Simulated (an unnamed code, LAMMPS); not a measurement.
# Liquid Zn38Se23S15 at 2640 K (76 atoms): cheaper and dearer calculations compared, part 3 of 3

One fixed geometry of liquid Zn38Se23S15 at 2640 K (76 atoms) is solved on a ladder of settings. A setting counts as converged where the r.m.s. difference of forces stays under 1 % of the r.m.s. force.

unnamed code; Kohn-Sham DFT, PBE, PAW (set soft_2), plane waves.

The cell: 38 Zn, 23 Se and 15 S. The network of bonds at the start is that of the classical potential that made the cell. Only the Γ point is sampled in the main run, in a cell whose shortest periodic width is 12 Å.

So far. Step 7 (Support functions low): Forces differ from the reference by 0.81 meV/Å r.m.s., 0.098 % of their size, well within a tolerance of 1 %; the energy by -1.5 meV/atom. It took 4 min and 17 cycles; the reference's time can't be set against it, since the two runs asked for unlike analyses. Step 8 (Own harder PAW set (660 eV)): Forces differ from the reference by 1.0 meV/Å r.m.s., 0.12 % of their size.

## (9) Support functions high

The cell is solved in localised support functions.

This step: Kohn-Sham DFT, PBE, PAW (set soft_2), localised support functions (high) (unnamed code).

input.yaml

```yaml
crystal:
  lattice:
    - [11.9218, 0.0, 0.0]
    - [0.0, 11.9218, 0.0]
    - [0.0, 0.0, 11.9218]
  atoms:
    [... the 76 atom lines of step 3 ...]
kpoints:
  mp_grid: { grid: [1, 1, 1] }
hamiltonian:
  xc: pbe
scf:
  occupations: { method: fermi_dirac, width: 0.05 }
  eigensolver: { kind: { support_functions: { accuracy: high } } }
  max_iter: 150
output:
  forces: true
  stress: true
  populations: true
  dos:
    method: { smearing: { sigma: 0.15 } }
    de: 0.1
    projected: { site_lists: { S: [S], Se: [Se], Zn: [Zn] } }
```

On the command line:

```sh
$ dft run input.yaml --threads 4 --pin off --max-ram 15872MiB --backend cpu --events-out ev --progress --plain --runs-dir out
```

Numbers of over 12 decimals in the logs are rounded to 6 here.

The program printed:

```text
[...]
Crystal: 76 atoms, lattice volume = 1694.437 Å³
Basis set: ecut = 420 eV, 33059 PW (Γ), exchange–correlation on 180×180×180 points (8 copies of the dense FFT grid, shifted against one another)
Bands: 549, of which v1, the nominal top of the filled ones, is band 457 counted from 1 (456 counted from 0)
Symmetry: 1 space group operations
k-points: 1
[...]
SCF iter   1: F=—  HF=-265405.508585 eV  |F-HF|=—  |Δ(HF+E_count)|=         —  Δρ=6.43e-2  dr2=1.48e2  ethr=1.00e-1
[...]
SCF iter  31: F=—  HF=-265443.078848 eV  |F-HF|=—  |Δ(HF+E_count)|=   1.03e-4  Δρ=5.26e-7  dr2=1.10e-8  ethr=6.07e-12  κ⁻¹=1.5e-2(r=3)
SCF iter  32: F=-265443.078942 eV  HF=-265443.078942 eV  |F-HF|=3.62e-8  |Δ(HF+E_count)|=   9.40e-5  Δρ=1.05e-6  dr2=1.74e-8  ethr=1.20e-12
SCF 1 converged in 32 iterations: F = -265443.083549 eV  dr2 = 1.74e-8
[...]
SCF converged after 32 iterations
[...]
Free energy (F): -265443.083549 eV
[...]
Internal energy: -265442.788496 eV  (E = F + TS)
E sigma→0 (E₀):  -265442.936023 eV
Entropy (-TS):   -0.295053 eV (-3.882 meV/atom)
Fermi energy:    6.943859 eV
[...]
Σ components = -265443.083549   (vs F -265443.083549, Δ=0.00e0)
--- Forces (eV/Å), atoms counted from 1 ---
  atom   1  Zn    -0.09683971     0.38391659     0.12445150
  atom   2  Zn    -1.64237250    -2.25938153    -0.49627540
  atom   3  Zn     0.23818778     0.18048274     0.11061745
  atom   4  Zn     0.62733325     0.67516336    -1.31412674
[...]
atom  76  S     -0.43377950    -1.71960267    -0.22751455
  max |Σ_I F_I| component: 1.79e-4 eV/Å
--- Stress (GPa, compression-positive) ---
       -0.919941       1.705598       0.437340
        1.705598      -1.489884      -0.593773
        0.437340      -0.593773      -0.914169
  P = ⅓ Tr σ = -1.1080 GPa (-11.080 kbar)
--- Band table (eV) ---
[...]
--- Löwdin populations: 76 sites ---
  site symbol       q [e]
     0     Zn     11.2122
     1     Zn     10.9054
     2     Zn     11.0300
[...]
75      S      6.9513
  spilling = 0.009719 (of n_electrons = 914.000000)
[...]
```

Wall time 25 min (4 threads of Arm Neoverse V1, shared host); peak memory 8.2 GiB; 1.6 h of CPU time.

Keys that differ from the reference: support_functions.accuracy = "high" and scf.max_iter = 150.

Forces differ from the reference by 0.47 meV/Å r.m.s., 0.058 % of their size, well within a tolerance of 1 %; the energy by -1.4 meV/atom. It took 25 min and 32 cycles; the reference's time can't be set against it, since the two runs asked for unlike analyses.

## (10) Cost against change

Each row is set against the plane-wave reference (Kohn-Sham DFT, PBE, PAW (set soft_2), plane waves; r.m.s. force component 0.820 eV/Å). Energies are set beside the reference only for runs with its functional, potentials and electron count. The program adds a Pulay correction for the finite basis to its stress, so pressure follows the cutoff otherwise than in a code without one. Times are for 4 threads of Arm Neoverse V1, shared host. The reference's time includes grids, which some other runs skip.

| run | Δ force, r.m.s. (meV/Å) | share of r.m.s. force (%) | Δ energy (meV/atom) | Δ pressure (GPa) | cycles | time | host memory (GiB) |
| --- | --- | --- | --- | --- | --- | --- | --- |
| reference | - | - | - | - | 12 | 52 s | 2.6 |
| k-mesh 2×2×2 | 96.9 | 11.8 | -4.53 | -0.173 | 11 | 8.1 min | 11 |
| cutoff 600 eV | 0.442 | 0.0539 | -1.32 | -0.0078 | 12 | 76 s | 4.1 |
| spin polarised § | 0.018 | 0.0023 | 0 | 0 | 24 | 1.9 min | 4.2 |
| support functions low | 0.806 | 0.0983 | -1.52 | 0.005 | 17 | 4 min | 3.1 |
| own harder PAW set (660 eV) | 1.02 | 0.125 | - | 0.0108 | 17 | 3 min | 6.1 |
| support functions high | 0.473 | 0.0577 | -1.42 | -0.0087 | 32 | 25 min | 8.2 |

§ No starting moments were typed, so this run doesn't test for magnetism.

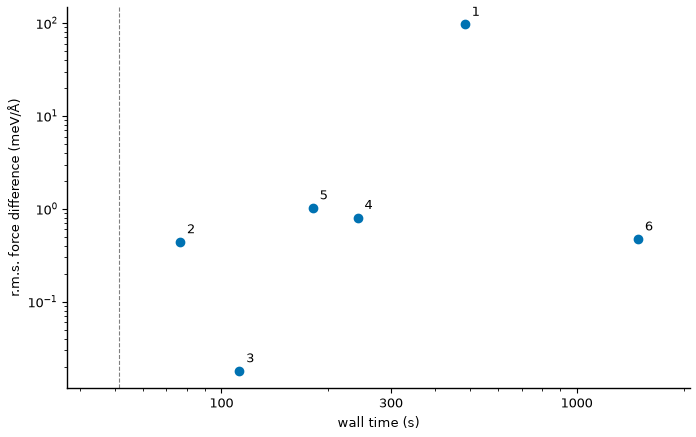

Force difference from the reference against wall time; the dashed line marks the reference's time. Points: 1 k-mesh 2×2×2; 2 cutoff 600 eV; 3 spin polarised; 4 support functions low; 5 own harder PAW set (660 eV); 6 support functions high.

## (11) The reference in detail

With the settings judged, the reference run is read for its physics.

Length of the force by element:

| element | coordination | atoms | mean length of the force (eV/Å) | spread | least | most |
| --- | --- | --- | --- | --- | --- | --- |
| S | all | 15 | 1.29 | 0.453 | 0.518 | 1.91 |
| Se | all | 23 | 1.22 | 0.891 | 0.435 | 4.55 |
| Zn | all | 38 | 1.09 | 0.852 | 0.102 | 4.61 |

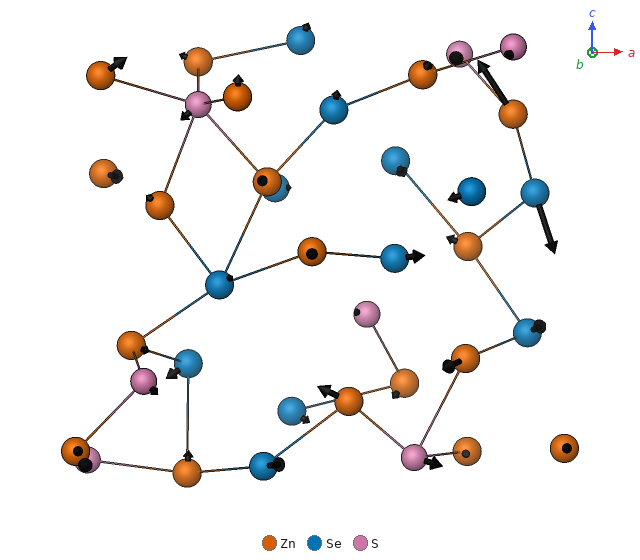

Forces as arrows; the longest in the cell is 4.61 eV/Å. Drawn is a slice 6 Å thick, seen along the normal of the ac plane. Bonds to atoms that aren't drawn are left out.

Density of states as counts of states in windows of 1 eV (from the Fermi level), total and the larger projections:

| from (eV) | to (eV) | total | Zn d | Se p | S p | Zn s | Se s |
| --- | --- | --- | --- | --- | --- | --- | --- |
| -18 | -15 | 0.0 | 0.0 | 0.0 | 0.0 | 0.0 | 0.0 |
| -15 | -14 | 5.1 | 0.1 | 0.1 | 0.0 | 0.7 | 3.1 |
| -14 | -13 | 30.6 | 0.7 | 0.4 | 0.2 | 2.9 | 12.9 |
| -13 | -12 | 30.5 | 0.8 | 0.5 | 0.2 | 1.2 | 18.4 |
| -12 | -11 | 9.9 | 0.2 | 0.2 | 0.1 | 0.2 | 6.8 |
| -11 | -9 | 0.0 | 0.0 | 0.0 | 0.0 | 0.0 | 0.0 |
| -9 | -8 | 8.0 | 7.2 | 0.5 | 0.1 | 0.2 | 0.0 |
| -8 | -7 | 272.4 | 259.7 | 4.0 | 5.2 | 2.4 | 0.5 |
| -7 | -6 | 104.8 | 98.4 | 1.8 | 1.8 | 1.9 | 0.4 |
| -6 | -5 | 33.0 | 4.8 | 8.5 | 8.6 | 9.4 | 0.7 |
| -5 | -4 | 33.9 | 2.3 | 12.8 | 10.5 | 6.5 | 0.6 |
| -4 | -3 | 39.4 | 1.8 | 17.7 | 14.7 | 2.9 | 0.5 |
| -3 | -2 | 47.9 | 1.8 | 23.5 | 17.1 | 2.8 | 0.5 |
| -2 | -1 | 38.8 | 0.9 | 22.1 | 10.7 | 2.7 | 0.3 |
| -1 | 0 | 30.8 | 0.4 | 17.5 | 5.6 | 4.5 | 0.3 |
| 0 | 1 | 27.6 | 0.3 | 11.3 | 4.0 | 7.8 | 0.2 |
| 1 | 2 | 26.9 | 0.2 | 6.0 | 3.4 | 10.6 | 0.2 |
| 2 | 3 | 26.0 | 0.1 | 3.5 | 2.5 | 8.1 | 0.2 |
| 3 | 4 | 29.2 | 0.1 | 1.9 | 1.3 | 3.4 | 0.1 |
| 4 | 5 | 35.4 | 0.0 | 1.4 | 0.9 | 2.3 | 0.1 |

The stored curve holds about 685 of the 914 electrons; the rest, give or take the few that broadening carries across the Fermi level, lie in deeper levels below its range.

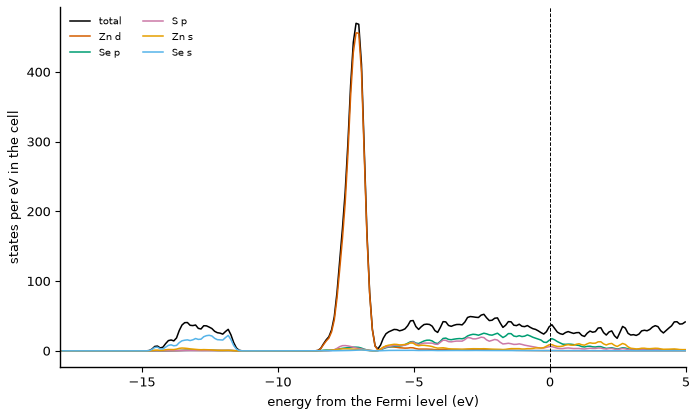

Total and projected density of states, with the broadening of the input.

The levels nearest the highest filled one (over half full), pooled over k-points and spins:

| level less the highest filled one (eV) | occupation |
| --- | --- |
| -0.340 | 2.00 |
| -0.325 | 2.00 |
| -0.236 | 1.99 |
| -0.109 | 1.89 |
| -0.0432 | 1.64 |
| 0 | 1.32 |
| 0.0827 | 0.54 |
| 0.119 | 0.302 |
| 0.147 | 0.184 |
| 0.168 | 0.126 |
| 0.324 | 0.006 |
| 0.355 | 0.003 |

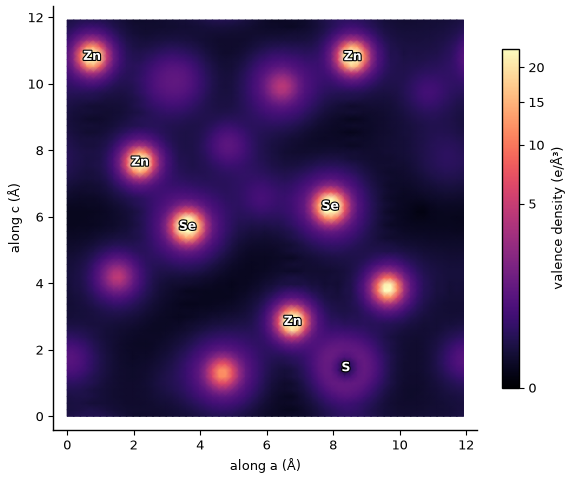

Valence density in the ac plane at fractional y = 0.400, with atoms of Zn and Se and S within 0.2 Å of it. It is the smooth field of the valence electrons, not physical close to the nuclei. The colour scale is stretched toward low values.

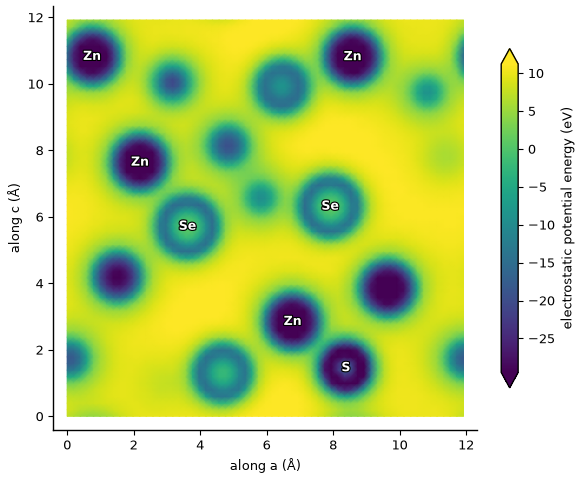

Electrostatic potential energy in the ac plane at fractional y = 0.400, with atoms of Zn and Se and S within 0.2 Å of it. With pseudopotentials it is smooth inside the atoms' cores, unlike the true potential.

Within 0.4 eV of the Fermi level the largest share is Se p (54 % of the projected weight).

## (12) Local order

Bonds and neighbours are counted at the geometry of the runs.

Density 4.69 g/cm³, 22.30 Å³ an atom.

g(r), total and by pair (bins of 0.2 Å):

| r (Å) | total | Zn-Zn | Zn-Se | Zn-S | Se-Se | Se-S | S-S |
| --- | --- | --- | --- | --- | --- | --- | --- |
| 2.00 | 0.05 | 0.00 | 0.18 | 0.00 | 0.00 | 0.00 | 0.00 |
| 2.20 | 0.43 | 0.19 | 0.48 | 1.20 | 0.00 | 0.00 | 0.00 |
| 2.40 | 1.20 | 0.31 | 1.46 | 3.45 | 0.00 | 0.00 | 0.00 |
| 2.60 | 1.93 | 0.68 | 2.83 | 4.05 | 0.00 | 0.85 | 0.00 |
| 2.80 | 1.23 | 0.62 | 1.77 | 2.16 | 0.94 | 0.24 | 0.00 |
| 3.00 | 1.17 | 1.35 | 1.29 | 1.72 | 0.28 | 0.43 | 0.66 |
| 3.20 | 0.84 | 0.72 | 1.14 | 0.12 | 2.00 | 0.95 | 0.00 |
| 3.40 | 1.01 | 1.12 | 0.73 | 0.42 | 1.73 | 1.88 | 1.08 |
| 3.60 | 1.13 | 1.23 | 0.94 | 0.73 | 1.37 | 1.64 | 1.84 |
| 3.80 | 1.06 | 1.54 | 0.48 | 0.57 | 1.76 | 1.48 | 2.08 |
| 4.00 | 1.10 | 1.54 | 0.63 | 0.81 | 1.28 | 1.71 | 1.12 |
| 4.20 | 0.80 | 0.63 | 0.83 | 0.47 | 0.87 | 1.44 | 1.38 |
| 4.40 | 1.14 | 1.06 | 1.16 | 0.91 | 0.92 | 1.51 | 1.86 |
| 4.60 | 0.99 | 1.10 | 1.02 | 1.00 | 0.61 | 1.21 | 0.29 |
| 4.80 | 1.08 | 1.18 | 1.14 | 1.03 | 1.20 | 0.77 | 1.02 |
| 5.00 | 0.81 | 1.00 | 0.99 | 0.56 | 0.51 | 0.47 | 1.21 |
| 5.20 | 0.93 | 1.28 | 0.74 | 0.87 | 0.66 | 1.09 | 0.67 |
| 5.40 | 0.76 | 0.90 | 0.93 | 0.44 | 0.87 | 0.67 | 0.21 |
| 5.60 | 1.04 | 0.68 | 1.13 | 1.47 | 0.80 | 1.19 | 0.38 |
| 5.80 | 1.04 | 0.83 | 1.29 | 1.27 | 0.61 | 0.77 | 1.07 |

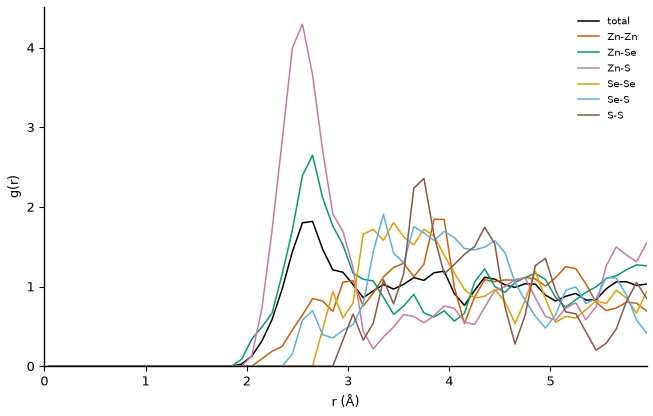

Pair distribution functions, lightly smoothed.

A closer look about Zn17, which bears the longest force: 13 atoms, nearest first, numbered in the order of the input, with positions taken from that point.

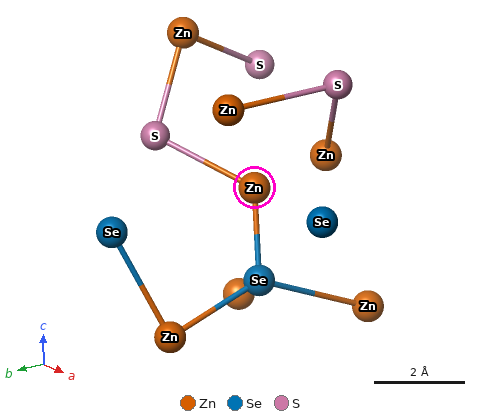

The atoms of the table, within 3.9 Å (arrows a, b, c point along x, y, z); some may hide others; the central atom is ringed.

| atom | x | y | z | distance (Å) | Fx | Fy | Fz (eV/Å) |
| --- | --- | --- | --- | --- | --- | --- | --- |
| Zn17 | 0.00 | 0.00 | 0.00 | 0.00 | -2.51 | 0.18 | 3.86 |
| Se59 | 0.56 | 0.33 | -1.96 | 2.06 | 1.36 | -0.68 | -4.29 |
| Zn30 | 1.81 | -0.70 | 1.07 | 2.22 | 1.48 | -0.85 | 1.15 |
| S76 | -1.18 | 1.83 | 1.31 | 2.54 | -0.43 | -1.72 | -0.23 |
| Zn35 | -2.27 | -0.93 | 1.06 | 2.67 | 0.24 | -0.63 | 0.56 |
| S68 | -0.17 | -2.45 | 1.86 | 3.08 | -0.21 | 0.74 | -0.54 |
| Zn32 | 2.07 | 1.94 | -1.56 | 3.24 | 1.26 | 1.67 | -0.43 |
| Se55 | -1.20 | -2.63 | -1.66 | 3.33 | -1.18 | -0.21 | -0.38 |
| Se42 | -2.73 | 2.01 | -1.30 | 3.63 | 0.49 | 0.79 | -0.84 |
| Zn14 | -1.05 | 1.08 | 3.60 | 3.90 | -0.01 | 0.58 | -0.15 |
| S66 | 1.60 | 0.86 | 3.46 | 3.91 | -0.32 | -1.85 | -0.32 |
| Zn24 | -0.98 | 1.72 | -3.38 | 3.92 | -0.96 | 0.23 | 0.42 |
| Zn7 | 3.26 | -0.72 | -2.12 | 3.95 | -0.49 | -0.28 | 0.38 |

## (13) Results

| Item | Value |
| --- | --- |
| free energy per atom | -3492.6707 eV/atom |
| pressure | -1.099 GPa |
| r.m.s. force component | 0.8198 eV/Å |
| wall time of the 7 DFT runs | 44 min |

Tightening the reference moves its forces by 0.054 % with a cutoff of 600 eV and 12 % with the k-mesh 2×2×2, so it isn't converged in k-sampling. Of the other numerical variants, support functions high (0.058 %) and support functions low (0.098 %) stay within 1 % of the reference. The change to own harder PAW set (660 eV) moves the forces by 1.0 meV/Å r.m.s. (0.12 %). Left aside here: spin polarised (0.018 meV/Å). At 76 atoms the fastest of the runs at a preset level, support functions low, takes roughly 4.7 times the time of plane waves (whose run also made extra analyses, so the like-for-like ratio is larger), in 17 SCF cycles against 12. Differences between support functions and plane waves include what basis error the plane-wave run still has.

7 levels are partly filled, by over 2 % (at Γ alone): no clear gap opens at this level.

Caveats: In the spin-polarised runs the search for a state of lower energy was switched off. The force components of 0.82 eV/Å r.m.s. hold both thermal displacement and the mismatch between the potential that made the cell and DFT. The pressure of a single frame lacks the kinetic term.

[Logs are printed without paths, hosts, clocks, repeated set-up lines and the standing remarks that a program may print on its own settings, such as how far it seeks lower states.]

[Hosts, paths, dates, database ids (printed as entryN), source tags and the programs' standing remarks are cut or masked in the printed files.]
